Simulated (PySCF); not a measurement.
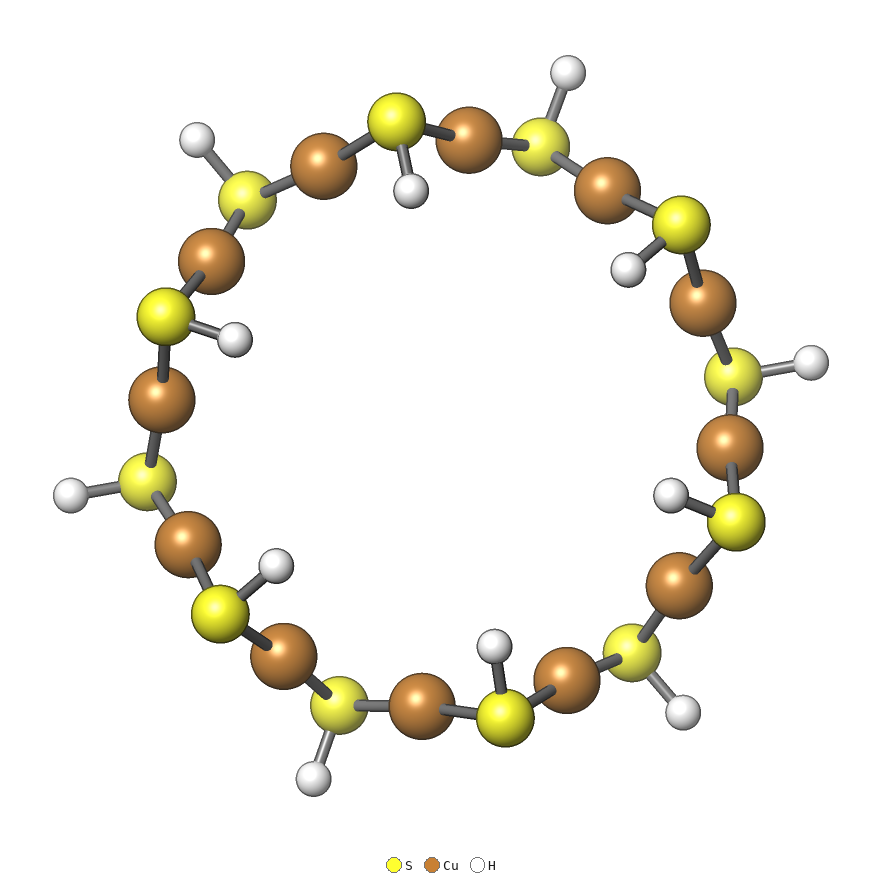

Charge 0, singlet. The computed structure is the end point of a GFN2-xTB optimisation. No frequency run is at hand to confirm it as a minimum. Properties computed with PBE0/def2-SVP in tetrahydrofuran (IEF-PCM) (PySCF 2.14.0). Excitations: vertical, Tamm–Dancoff approximation.

Computed properties:

The species is Cu₁₂H₁₂S₁₂.
- dipole moment: 2.96 D
- HOMO energy (Kohn–Sham orbital): −5.66 eV
- LUMO energy (Kohn–Sham orbital): −0.45 eV
- HOMO–LUMO gap: 5.21 eV
- lowest vertical singlet excitation: 4.34 eV
- its oscillator strength: 0.000
- brightest of the 8 lowest singlets: 5.05 eV
- its oscillator strength: 0.10

The geometry is semi-empirical. Around Cu such bond lengths and angles can be off by a tenth of an ångström or more and by several degrees, and values that hang on the shape move with them.

The PySCF run behind this (36 atoms in its input) needed 2 min of wall time on 8 threads of Intel Xeon 6975P-C, with a peak memory of 5.3 GiB. The host was shared with other jobs.
